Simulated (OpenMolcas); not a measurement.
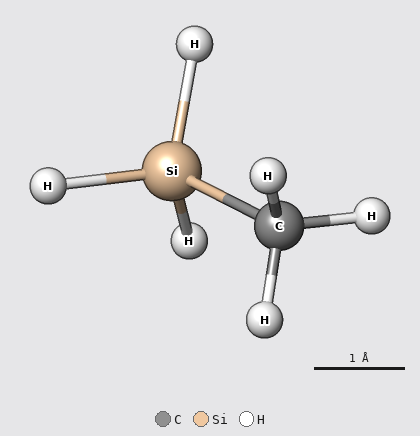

The structure (ball-and-stick view, seen at a tilt).

## Single-point calculation of CH6Si (part 1 of 2)

CH6Si, SMILES C[SiH3], computed with CASPT2/ANO-L-VDZP (OpenMolcas 26.06).

The geometry comes from this level: GFN2-xTB.

Input:
```
&gateway
 coord = coord.xyz
 basis = ANO-L-VDZP
 group = NoSym
 ricd

&seward

&rasscf
 fileorb = $CurrDir/step2.RasOrb
 spin = 1
 nactel = 6 0 0
 inactive = 10
 ras2 = 5
 orblisting = Nothing
 orbappear = Compact

&caspt2
 imaginary = 0.2
```

File coord.xyz:
```
8

C     -0.180870     0.239010    -0.936940
Si     0.167460    -0.221430     0.868820
H     -1.232590     0.115770    -1.179650
H      0.388860    -0.385080    -1.620100
H      0.083930     1.273290    -1.138610
H     -0.619350     0.639390     1.755040
H      1.592670    -0.040160     1.153950
H     -0.200110    -1.620790     1.097500
```

Run on 1 thread of Arm Neoverse V1, 24 GiB of memory available, shared host.

Command:
```bash
export MOLCAS_MEM=1860
pymolcas step3.input > step3.log
```

What the program printed:
```
--- Start Module: gateway ---

                                              &GATEWAY

                       available to each process: 1.9 GB of memory, 1 thread

++    Symmetry information:
      ---------------------

                    Character Table for C1

                             E
                    a        1  x, y, xy, Rz, z, xz, Ry, yz, Rx, I
--

++    Basis set information:
      ----------------------

      Basis set label: C.ANO-L...3S2P1D.

      Electronic valence basis set:
      ------------------
      Associated Effective Charge   6.000000 au
      Associated Actual Charge      6.000000 au
      Nuclear Model: Point charge

      Shell  nPrim  nBasis  Cartesian Spherical Contaminant
         s      14       3        X
         p       9       2        X
         d       4       1                 X

      Basis set label: SI.ANO-L...4S3P1D.

      Electronic valence basis set:
      ------------------
      Associated Effective Charge  14.000000 au
      Associated Actual Charge     14.000000 au
      Nuclear Model: Point charge

      Shell  nPrim  nBasis  Cartesian Spherical Contaminant
         s      17       4        X
         p      12       3        X
         d       5       1                 X

      Basis set label: H.ANO-L...2S1P.

      Electronic valence basis set:
      ------------------
      Associated Effective Charge   1.000000 au
      Associated Actual Charge      1.000000 au
      Nuclear Model: Point charge

      Shell  nPrim  nBasis  Cartesian Spherical Contaminant
         s       8       2        X
         p       4       1        X
--

++    Molecular structure info:
      -------------------------

                    ************************************************
                    **** Cartesian Coordinates / bohr, angstrom ****
                    ************************************************

     Center  Label                x              y              z                     x              y              z
        1      C1              -0.341795       0.451663      -1.770560             -0.180870       0.239010      -0.936940
        2      SI2              0.316454      -0.418442       1.641832              0.167460      -0.221430       0.868820
        3      H3              -2.329258       0.218774      -2.229215             -1.232590       0.115770      -1.179650
        4      H4               0.734839      -0.727696      -3.061545              0.388860      -0.385080      -1.620100
        5      H5               0.158605       2.406169      -2.151661              0.083930       1.273290      -1.138610
        6      H6              -1.170402       1.208272       3.316545             -0.619350       0.639390       1.755040
        7      H7               3.009710      -0.075891       2.180649              1.592670      -0.040160       1.153950
        8      H8              -0.378153      -3.062849       2.073974             -0.200110      -1.620790       1.097500

                    ***************************************
                    *    InterNuclear Distances / bohr    *
                    ***************************************

               1 C1            2 SI2           3 H3            4 H4            5 H5            6 H6
    1 C1       0.000000
    2 SI2      3.582568        0.000000
    3 H3       2.052952        4.731896        0.000000
    4 H4       2.053453        4.732065        3.313195        0.000000
    5 H5       2.053225        4.732223        3.313634        3.313766        0.000000
    6 H6       5.209384        2.767960        5.751305        6.932384        5.753477        0.000000
    7 H7       5.207970        2.767905        6.930968        5.751564        5.749638        4.518038
    8 H8       5.208989        2.768053        5.752678        5.750240        6.932119        4.518198

               7 H7            8 H8
    7 H7       0.000000
    8 H8       4.517844        0.000000

                    *******************************************
                    *    InterNuclear Distances / angstrom    *
                    *******************************************

               1 C1            2 SI2           3 H3            4 H4            5 H5            6 H6
    1 C1       0.000000
    2 SI2      1.895813        0.000000
    3 H3       1.086375        2.504011        0.000000
    4 H4       1.086641        2.504101        1.753268        0.000000
    5 H5       1.086520        2.504185        1.753500        1.753569        0.000000
    6 H6       2.756687        1.464741        3.043460        3.668460        3.044609        0.000000
    7 H7       2.755939        1.464712        3.667710        3.043597        3.042578        2.390843
    8 H8       2.756478        1.464790        3.044186        3.042896        3.668319        2.390928

               7 H7            8 H8
    7 H7       0.000000
    8 H8       2.390740        0.000000

                    **************************************
                    *    Valence Bond Angles / degree    *
                    **************************************
                          Atom centers                 Phi
                      3 H3       1 C1       4 H4       107.58
                      3 H3       1 C1       5 H5       107.61
                      4 H4       1 C1       5 H5       107.59
                      6 H6       2 SI2      7 H7       109.40
                      6 H6       2 SI2      8 H8       109.40
                      7 H7       2 SI2      8 H8       109.39
--

            Nuclear Potential Energy             62.76390022 au

--- Stop Module: gateway /rc=_RC_ALL_IS_WELL_ ---

--- Start Module: seward ---

                                              &SEWARD

                       available to each process: 1.9 GB of memory, 1 thread

               SEWARD will generate:
                  Multipole Moment integrals up to order  2
                  Kinetic Energy integrals
                  Nuclear Attraction integrals (point charge)
                  One-Electron Hamiltonian integrals
                  Velocity integrals
                  Orbital angular momentum around (  0.1038  -0.1373   0.5392 )
                  Velocity quadrupole around (  0.1038  -0.1373   0.5392 )
                  RI decomposed two-electron repulsion integrals stored Cholesky style
                   - acCD auxiliary basis
                   - CD Threshold:   1.00E-04

                   Integrals are discarded if absolute value <: 1.00E-14
                   Integral cutoff threshold is set to       <: 1.00E-16

            Nuclear Potential Energy             62.76390022 au

      Basis set specifications :
      Symmetry species         a
      Basis functions           62

--- Stop Module: seward /rc=_RC_ALL_IS_WELL_ ---
--- Module seward spent 1 second ---

--- Start Module: rasscf ---

                                              &RASSCF

                       available to each process: 1.9 GB of memory, 1 thread

      Header of the ONEINT file:
      --------------------------

      OrdInt status: non-squared

      Cartesian coordinates in angstrom:
      -----------------------------------------------------
      No.  Label        X            Y            Z
      -----------------------------------------------------
       1   C1        -0.18087000   0.23901000  -0.93694000
       2   SI2        0.16746000  -0.22143000   0.86882000
       3   H3        -1.23259000   0.11577000  -1.17965000
       4   H4         0.38886000  -0.38508000  -1.62010000
       5   H5         0.08393000   1.27329000  -1.13861000
       6   H6        -0.61935000   0.63939000   1.75504000
       7   H7         1.59267000  -0.04016000   1.15395000
       8   H8        -0.20011000  -1.62079000   1.09750000
      -----------------------------------------------------
      Nuclear repulsion energy =   62.76390022

++    Wave function specifications:
      -----------------------------

      Number of closed shell electrons          20
      Number of electrons in active shells       6
      Max number of holes in RAS1 space          0
      Max nr of electrons in RAS3 space          0
      Number of inactive orbitals               10
      Number of active orbitals                  5
      Number of secondary orbitals              47
      Spin quantum number                      0.0
      State symmetry                             1
--

++    Orbital specifications:
      -----------------------

      Symmetry species                           1
                                                 a
      Frozen orbitals                            0
      Inactive orbitals                         10
      Active orbitals                            5
      RAS1 orbitals                              0
      RAS2 orbitals                              5
      RAS3 orbitals                              0
      Secondary orbitals                        47
      Deleted orbitals                           0
      Number of basis functions                 62
--

++    CI expansion specifications:
      ----------------------------

      Number of CSFs                            50
      Number of spin combinations               55
      Number of determinants                   100
      Number of root(s) required                 1
      Root chosen for geometry opt.              1
      CI root used                               1

      highest root included in the CI            1
      max. size of the explicit Hamiltonian     50
--

++    Optimization specifications:
      ----------------------------

      RASSCF algorithm: LK RI/DF
      Maximum number of macro iterations       200
      Maximum number of SX iterations          100
      Threshold for RASSCF energy            1.000E-08
      Threshold for max MO rotation          1.000E-01
      Threshold for max BLB element          1.000E-04
      Level shift parameter                  5.000E-01
      Make Quasi-Newton update
--

      The MO-coefficients are taken from the file:
      step2.RasOrb
      Title: RASSCF average (pseudo-natural) orbitals

      Total molecular charge    0.00

      ************************************************************************************************************************
      *                                            Wave function control section                                             *
      ************************************************************************************************************************

                                         RASSCF iterations: Energy and convergence statistics
                                         ----------------------------------------------------
```

Time and hardware: the OpenMolcas run behind this (8 atoms in its input) needed 3.9 s on one thread of Arm Neoverse V1. The machine was shared, so the time is rough.
